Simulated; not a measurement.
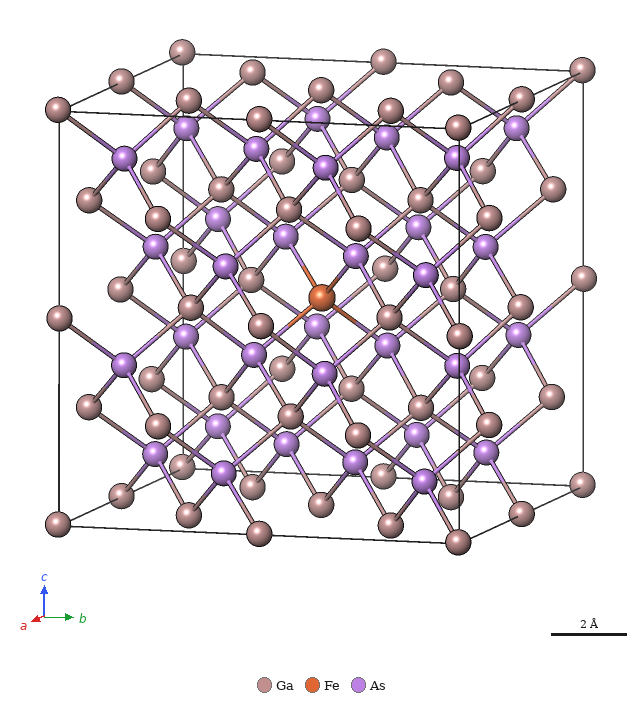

**Figure 1.** The starting structure (ball-and-stick view of the cell of the calculation, seen slightly off an axis). Near neighbours in the crystal (not all of them lie inside the picture): Ga has 4 As at 2.39 to 2.52 Å; Fe has 4 As at 2.39 to 2.50 Å; As has 4 Ga at 2.39 to 2.52 Å; As has 1 Fe at 2.39 to 2.50 Å and 3 Ga at 2.40 to 2.49 Å.

**Geometry relaxation, with input and output: Ga31FeAs32 (charge −1) (part 1 of 3)**

- system: Ga31FeAs32 (defect cell, 64 atoms in the cell, total charge −1)
- method: DFT, PBEsol, PAW, plane waves

**Input file**
```yaml
crystal:
  lattice:
    - [11.320000, 0.000000, 0.000000]
    - [0.000000, 11.320000, 0.000000]
    - [0.000000, 0.000000, 11.320000]
  atoms:
    - { symbol: Ga, position: [0.999402, 0.997414, 0.003238] }
    - { symbol: Ga, position: [0.998954, 0.000886, 0.500375] }
    - { symbol: Ga, position: [0.001558, 0.500847, 0.002633] }
    - { symbol: Ga, position: [0.998466, 0.504155, 0.503291] }
    - { symbol: Ga, position: [0.500499, 0.001219, 0.002744] }
    - { symbol: Ga, position: [0.502922, 0.999283, 0.501409] }
    - { symbol: Ga, position: [0.499835, 0.499896, 0.002920] }
    - { symbol: Ga, position: [0.248204, 0.250331, 0.000050] }
    - { symbol: Ga, position: [0.249449, 0.247206, 0.499766] }
    - { symbol: Ga, position: [0.250687, 0.746870, 0.997708] }
    - { symbol: Ga, position: [0.252378, 0.752787, 0.500177] }
    - { symbol: Ga, position: [0.753161, 0.247830, 0.002077] }
    - { symbol: Ga, position: [0.749060, 0.251540, 0.502262] }
    - { symbol: Ga, position: [0.750560, 0.751642, 0.998820] }
    - { symbol: Ga, position: [0.751048, 0.748524, 0.500131] }
    - { symbol: Ga, position: [0.254598, 0.000117, 0.250649] }
    - { symbol: Ga, position: [0.249974, 0.002078, 0.750854] }
    - { symbol: Ga, position: [0.252119, 0.498809, 0.248697] }
    - { symbol: Ga, position: [0.250358, 0.498973, 0.751918] }
    - { symbol: Ga, position: [0.751044, 0.997521, 0.251789] }
    - { symbol: Ga, position: [0.748951, 0.997439, 0.750429] }
    - { symbol: Ga, position: [0.748545, 0.500857, 0.250569] }
    - { symbol: Ga, position: [0.749911, 0.497239, 0.749428] }
    - { symbol: Ga, position: [0.998658, 0.247037, 0.250762] }
    - { symbol: Ga, position: [0.999340, 0.246834, 0.750913] }
    - { symbol: Ga, position: [0.001462, 0.747488, 0.250615] }
    - { symbol: Ga, position: [0.999103, 0.748209, 0.748970] }
    - { symbol: Ga, position: [0.498101, 0.250398, 0.251502] }
    - { symbol: Ga, position: [0.498493, 0.249823, 0.752818] }
    - { symbol: Ga, position: [0.500120, 0.749400, 0.247697] }
    - { symbol: Ga, position: [0.501099, 0.748543, 0.748477] }
    - { symbol: Fe, position: [0.499941, 0.501905, 0.502225], spin: 4 }
    - { symbol: As, position: [0.123993, 0.125038, 0.124282] }
    - { symbol: As, position: [0.125949, 0.125931, 0.624193] }
    - { symbol: As, position: [0.126245, 0.622703, 0.125208] }
    - { symbol: As, position: [0.126837, 0.627062, 0.626112] }
    - { symbol: As, position: [0.622969, 0.123221, 0.126323] }
    - { symbol: As, position: [0.627953, 0.125894, 0.627200] }
    - { symbol: As, position: [0.624810, 0.623621, 0.128283] }
    - { symbol: As, position: [0.620532, 0.623846, 0.625016] }
    - { symbol: As, position: [0.375682, 0.374844, 0.126820] }
    - { symbol: As, position: [0.375682, 0.372819, 0.627060] }
    - { symbol: As, position: [0.375603, 0.873864, 0.128105] }
    - { symbol: As, position: [0.376724, 0.872522, 0.623990] }
    - { symbol: As, position: [0.876176, 0.373089, 0.125716] }
    - { symbol: As, position: [0.872145, 0.376522, 0.624348] }
    - { symbol: As, position: [0.873368, 0.873736, 0.127025] }
    - { symbol: As, position: [0.873538, 0.877291, 0.625072] }
    - { symbol: As, position: [0.375136, 0.123399, 0.375157] }
    - { symbol: As, position: [0.372690, 0.123395, 0.877317] }
    - { symbol: As, position: [0.372624, 0.625798, 0.374950] }
    - { symbol: As, position: [0.375303, 0.625036, 0.877105] }
    - { symbol: As, position: [0.874241, 0.123420, 0.375466] }
    - { symbol: As, position: [0.875988, 0.125021, 0.873884] }
    - { symbol: As, position: [0.874166, 0.624689, 0.376367] }
    - { symbol: As, position: [0.875824, 0.627607, 0.873628] }
    - { symbol: As, position: [0.123554, 0.372566, 0.375604] }
    - { symbol: As, position: [0.124352, 0.374235, 0.876343] }
    - { symbol: As, position: [0.126070, 0.876759, 0.377008] }
    - { symbol: As, position: [0.123519, 0.871379, 0.875035] }
    - { symbol: As, position: [0.625620, 0.371152, 0.376418] }
    - { symbol: As, position: [0.625913, 0.376913, 0.873573] }
    - { symbol: As, position: [0.623437, 0.878076, 0.371781] }
    - { symbol: As, position: [0.625347, 0.878043, 0.873239] }
  symmetry: { detect: false }
kpoints:
  mp_grid: { grid: [1, 1, 1], shift: [0.25, 0.25, 0.25] }
hamiltonian:
  xc: pbesol
total_charge: -1
magnetization:
  spin_polarized: true
scf:
  occupations: { method: fermi_dirac, width: 0.01 }
relax:
  f_tol: 0.03
  max_steps: 80
  escape_saddle: false
  adjacent_minimum: "off"
output:
  forces: true
  eigenvalues: true
  populations: true
  charged_corrections: { epsilon: 12.9 }
  write_density: true
  write_potential: true
  elf: true
  volumetric_format: npy
```

Machine: 1 × NVIDIA H100 80GB HBM3, 11 threads of AMD EPYC, 170 GiB of memory available, shared host.

Launched with:
```bash
dft run in.yaml --threads 11 --pin off --max-ram 161500MiB --runs-dir r --events-out ev --progress --plain --backend cuda --devices 0, --max-vram 75GiB
```

**What the program printed**
```
Pseudopotentials: kind: paw
Functional definition: PBEsol
  exchange = pbesol_x
  correlation = pbesol_c
Crystal: 64 atoms, lattice volume = 1450.572 Å³
Basis set: ecut = 420 eV, 28353 PW (Γ), exchange–correlation on 160×160×160 points (8 copies of the dense FFT grid, shifted against one another)
Bands: 543, of which v1, the nominal top of the filled ones, is band 450 counted from 1 (449 counted from 0)
Symmetry: 1 space group operations
k-points: 1
Non-local potential: Ga, projectors of the file, l = 0: 2, l = 1: 2, l = 2: 3, l = 3: 1
Non-local potential: Fe, projectors of the file, l = 0: 3, l = 1: 2, l = 2: 3, l = 3: 1
Non-local potential: As, projectors of the file, l = 0: 2, l = 1: 2, l = 2: 3, l = 3: 1
PAW form: soft (Blöchl's): semilocal exchange-correlation on the pseudo side does not see the compensation charge
PAW frozen core: Ga, regenerated for the run's functional, and the local potential with it (the file was generated under x = pbe(κ = 0.804, μ = 0.2195149727645171), c = pbe(β = 0.06672455060314922))
PAW frozen core: Fe, regenerated for the run's functional, and the local potential with it (the file was generated under x = pbe(κ = 0.804, μ = 0.2195149727645171), c = pbe(β = 0.06672455060314922))
PAW frozen core: As, regenerated for the run's functional, and the local potential with it (the file was generated under x = pbe(κ = 0.804, μ = 0.2195149727645171), c = pbe(β = 0.06672455060314922))
PAW one-centre angular grid: Ga, 590 points (default); XC on 64 Gauss nodes
PAW one-centre angular grid: Fe, 590 points (default); XC on 64 Gauss nodes
PAW one-centre angular grid: As, 590 points (default); XC on 64 Gauss nodes
Initial density: superposition of atomic densities (chi_scale 0.1, normalization cell)
Starting moments: Σ|m| = 4 μB on 1 of 64 sites
Initial wavefunctions: pseudopotential atomic-orbital guess
Functional: x = pbesol(κ = 0.804, μ = 0.12345679012345678), c = pbesol(β = 0.046)
iter 1 solved again at ethr=2.25e-3 eV; its pass at ethr=3.10e-3 eV (dr2=2.03e1 eV) is discarded
SCF iter   1: F=—  HF=-274518.829215 eV  |F-HF|=—  |Δ(HF+E_count)|=         —  Δρ=1.83e-2 (↑1.83e-2 ↓1.82e-2)  dr2=2.04e1  dr2_m=1.36e-1  M=4.000 μB ∫|m|=4.100 μB  β_m=0.30  ethr=2.25e-3  ⟨swp⟩=1.0  Hψ=4857  notcnv=0
Mixer restart at iter 1: flushing history
preconditioner: auto → Kerker (q_TF=auto, 2.520 Å⁻¹)  [metal: Δε(μ)=0.001 eV  Ē_g=13.721 eV  σ=0.010 eV  W_gap=0.01  n_scr=388 (ndim 8)  ℏωp=23.3 eV  f_vac=0.001  D(μ)=49.99/eV (n_scr^D=388)]
spin=Collinear: Kerker preconditioning applied to the charge; magnetization (m = ρ↑ − ρ↓) channel mixes plain (no charge-response kernel on spin).
SCF iter   2: F=—  HF=-274516.485812 eV  |F-HF|=—  |Δ(HF+E_count)|=    2.34e0  Δρ=1.43e-2 (↑1.41e-2 ↓1.43e-2)  dr2=1.20e1  dr2_m=1.16e-1  M=4.000 μB ∫|m|=4.083 μB  β_m=0.65  ethr=2.25e-3  ⟨swp⟩=2.0  Hψ=1271  notcnv=0
SCF iter   3: F=—  HF=-274514.810542 eV  |F-HF|=—  |Δ(HF+E_count)|=    1.68e0  Δρ=5.53e-3 (↑5.53e-3 ↓4.46e-3)  dr2=1.63e0  dr2_m=6.88e-2  M=4.000 μB ∫|m|=4.080 μB  β_m=0.60  ethr=1.33e-3  ⟨swp⟩=3.0  Hψ=2265  notcnv=0
SCF iter   4: F=—  HF=-274514.279540 eV  |F-HF|=—  |Δ(HF+E_count)|=   5.31e-1  Δρ=2.44e-3 (↑1.66e-3 ↓2.44e-3)  dr2=5.29e-1  dr2_m=1.74e-2  M=4.000 μB ∫|m|=4.081 μB  β_m=0.80  ethr=1.81e-4  ⟨swp⟩=2.5  Hψ=2162  notcnv=0  defer=176
SCF iter   5: F=—  HF=-274514.282272 eV  |F-HF|=—  |Δ(HF+E_count)|=   2.73e-3  Δρ=2.62e-3 (↑2.56e-3 ↓2.62e-3)  dr2=2.99e-1  dr2_m=1.03e-3  M=4.000 μB ∫|m|=4.101 μB  β_m=0.63  ethr=5.88e-5  ⟨swp⟩=2.5  Hψ=2000  notcnv=0  defer=176
SCF iter   6: F=—  HF=-274514.266504 eV  |F-HF|=—  |Δ(HF+E_count)|=         —  Δρ=1.17e-3 (↑5.39e-4 ↓1.17e-3)  dr2=4.89e-2  dr2_m=6.59e-3  M=4.000 μB ∫|m|=4.099 μB  β_m=0.63  ethr=3.32e-5  ⟨swp⟩=2.5  Hψ=2172  notcnv=0  defer=172
SCF iter   7: F=—  HF=-274514.275001 eV  |F-HF|=—  |Δ(HF+E_count)|=   8.50e-3  Δρ=6.68e-4 (↑4.26e-4 ↓6.68e-4)  dr2=2.87e-2  dr2_m=2.32e-3  M=4.000 μB ∫|m|=4.100 μB  β_m=0.81  ethr=5.43e-6  ⟨swp⟩=2.0  Hψ=1552  notcnv=0  defer=172
SCF iter   8: F=—  HF=-274514.279266 eV  |F-HF|=—  |Δ(HF+E_count)|=   4.27e-3  Δρ=2.92e-4 (↑2.85e-4 ↓2.92e-4)  dr2=6.89e-3  dr2_m=8.30e-5  M=4.000 μB ∫|m|=4.100 μB  β_m=0.80  ethr=3.19e-6  ⟨swp⟩=2.5  Hψ=2004  notcnv=0  defer=172
SCF iter   9: F=—  HF=-274514.279017 eV  |F-HF|=—  |Δ(HF+E_count)|=   2.50e-4  Δρ=2.12e-4 (↑8.38e-5 ↓2.12e-4)  dr2=2.03e-3  dr2_m=1.15e-4  M=4.000 μB ∫|m|=4.101 μB  β_m=0.90  ethr=7.66e-7  ⟨swp⟩=2.0  Hψ=1999  notcnv=0  defer=172
SCF iter  10: F=—  HF=-274514.279187 eV  |F-HF|=—  |Δ(HF+E_count)|=   1.70e-4  Δρ=1.98e-4 (↑5.51e-5 ↓1.98e-4)  dr2=9.57e-4  dr2_m=1.20e-4  M=4.000 μB ∫|m|=4.101 μB  β_m=0.95  ethr=2.26e-7  ⟨swp⟩=2.0  Hψ=1991  notcnv=0  defer=172
SCF iter  11: F=—  HF=-274514.279603 eV  |F-HF|=—  |Δ(HF+E_count)|=   4.16e-4  Δρ=2.27e-4 (↑9.72e-5 ↓2.27e-4)  dr2=7.93e-4  dr2_m=1.39e-4  M=4.000 μB ∫|m|=4.103 μB  β_m=0.98  ethr=1.06e-7  ⟨swp⟩=3.0  Hψ=2079  notcnv=0  defer=172
SCF iter  12: F=—  HF=-274514.279921 eV  |F-HF|=—  |Δ(HF+E_count)|=   3.17e-4  Δρ=2.00e-4 (↑5.05e-5 ↓2.00e-4)  dr2=3.02e-4  dr2_m=1.29e-4  M=4.000 μB ∫|m|=4.103 μB  β_m=0.99  ethr=8.81e-8  ⟨swp⟩=2.5  Hψ=1996  notcnv=0  defer=172
SCF iter  13: F=—  HF=-274514.280086 eV  |F-HF|=—  |Δ(HF+E_count)|=   1.65e-4  Δρ=1.95e-4 (↑2.90e-5 ↓1.95e-4)  dr2=2.42e-4  dr2_m=1.28e-4  M=4.000 μB ∫|m|=4.103 μB  β_m=0.99  ethr=3.36e-8  ⟨swp⟩=2.0  Hψ=1991  notcnv=0  defer=172
SCF iter  14: F=—  HF=-274514.280195 eV  |F-HF|=—  |Δ(HF+E_count)|=         —  Δρ=1.91e-4 (↑2.84e-5 ↓1.91e-4)  dr2=2.01e-4  dr2_m=1.27e-4  M=4.000 μB ∫|m|=4.104 μB  β_m=0.99  ethr=2.68e-8  ⟨swp⟩=2.0  Hψ=1991  notcnv=0  defer=172
Mixer restart at iter 14: flushing history
SCF iter  15: F=—  HF=-274514.280349 eV  |F-HF|=—  |Δ(HF+E_count)|=   1.54e-4  Δρ=1.97e-4 (↑3.24e-5 ↓1.97e-4)  dr2=2.22e-4  dr2_m=1.32e-4  M=4.000 μB ∫|m|=4.104 μB  β_m=1.00  ethr=2.24e-8  ⟨swp⟩=2.0  Hψ=1991  notcnv=0  defer=172
SCF iter  16: F=—  HF=-274514.280500 eV  |F-HF|=—  |Δ(HF+E_count)|=   1.51e-4  Δρ=1.98e-4 (↑5.36e-5 ↓1.98e-4)  dr2=2.76e-4  dr2_m=1.31e-4  M=4.000 μB ∫|m|=4.105 μB  β_m=0.36  ethr=2.24e-8  ⟨swp⟩=2.5  Hψ=1996  notcnv=0  defer=172
SCF iter  17: F=-274514.280672 eV  HF=-274514.280639 eV  |F-HF|=3.31e-5  |Δ(HF+E_count)|=   1.39e-4  Δρ=1.97e-4 (↑3.43e-5 ↓1.97e-4)  dr2=2.20e-4  dr2_m=1.33e-4  M=4.000 μB ∫|m|=4.105 μB  β_m=0.51  ethr=2.24e-8  ⟨swp⟩=2.0  Hψ=1990  notcnv=0  defer=172
SCF iter  18: F=-274514.280991 eV  HF=-274514.280914 eV  |F-HF|=7.70e-5  |Δ(HF+E_count)|=   2.76e-4  Δρ=2.01e-4 (↑2.35e-5 ↓2.01e-4)  dr2=2.06e-4  dr2_m=1.40e-4  M=4.000 μB ∫|m|=4.106 μB  β_m=1.00  ethr=2.24e-8  ⟨swp⟩=2.5  Hψ=1994  notcnv=0  defer=172
SCF iter  19: F=-274514.281139 eV  HF=-274514.281036 eV  |F-HF|=1.03e-4  |Δ(HF+E_count)|=   1.22e-4  Δρ=2.10e-4 (↑1.54e-5 ↓2.10e-4)  dr2=2.12e-4  dr2_m=1.54e-4  M=4.000 μB ∫|m|=4.107 μB  β_m=0.29  ethr=2.24e-8  ⟨swp⟩=2.0  Hψ=1987  notcnv=0  defer=172
at 7 of the mixer's solves, the last at iteration 23, it left a direction of its history that read negative out of its fit and stepped the other way along it
relax step   1: F+E_penalty+E_count = -274514.28527957 eV  Δ(F+E_penalty+E_count) = +0.000e0 eV  max|allowed force component| = 7.707e-1 eV/Å  Δτ_max = 0.0000 Å  (30 SCF iters, dr2 threshold 2.25e-5 eV, accepted)
Initial density: handed on by an earlier stage of this run
Starting moments: Σ|m| = 4 μB on 1 of 64 sites; this step starts from the density that it was given
Initial wavefunctions: those handed on with the density
preconditioner: auto → Resta (q_TF=auto, 2.520 Å⁻¹)  ε∞=3.7  [insulator: Δε(μ)=0.091 eV  Ē_g=14.233 eV  σ=0.010 eV  W_gap=0.98  n_scr=388 (ndim 8)  ℏωp=23.3 eV  f_vac=0.070  D(μ)=2.09/eV (n_scr^D=0)  ε∞_Penn≈3.7]
spin=Collinear: Resta preconditioning applied to the charge; magnetization (m = ρ↑ − ρ↓) channel mixes plain (no charge-response kernel on spin).
Mixer restart at iter 10: flushing history
Mixer restart at iter 11: flushing history
relax step   2: F+E_penalty+E_count = -274514.79189602 eV  Δ(F+E_penalty+E_count) = -5.066e-1 eV  max|allowed force component| = 1.708e-1 eV/Å  Δτ_max = 0.0924 Å  (14 SCF iters, dr2 threshold 3.71e-5 eV, accepted)
preconditioner: auto → Resta (q_TF=auto, 2.520 Å⁻¹)  ε∞=3.7  [insulator: Δε(μ)=0.073 eV  Ē_g=14.235 eV  σ=0.010 eV  W_gap=0.95  n_scr=388 (ndim 8)  ℏωp=23.3 eV  f_vac=0.070  D(μ)=4.90/eV (n_scr^D=6)  ε∞_Penn≈3.7]
spin=Collinear: Resta preconditioning applied to the charge; magnetization (m = ρ↑ − ρ↓) channel mixes plain (no charge-response kernel on spin).
Mixer restart at iter 7: flushing history
```
